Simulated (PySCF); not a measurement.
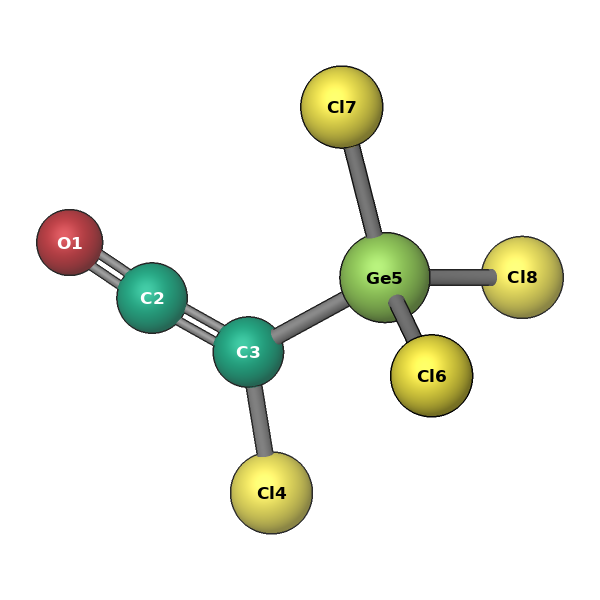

The computed structure is the end point of a GFN2-xTB optimisation. No frequency run is at hand to confirm it as a minimum. Method: B3LYP/pcJ-1 (pcSseg-1 on Ge) indirect spin-spin coupling, non-relativistic, gas phase (PySCF 2.14.0). Isotopes: 13C, 17O.

Give the spin–spin coupling constants of these pairs, with the number of bonds between them: O1/C2, C2/C3, O1/C3.

```
  pair  bonds apart  J (Hz)
O1, C2            1    20.2
C2, C3            1   144.3
O1, C3            2     8.0
```

The geometry is semi-empirical. Around Ge such bond lengths and angles can be off by a tenth of an ångström or more and by several degrees, and values that hang on the shape move with them.

Cost: the PySCF run behind this (8 atoms in its input) needed 74 s (wall time) on one thread of Arm Neoverse V2, with a peak memory of 1 GiB. The host was shared with other jobs, which can slow a run.
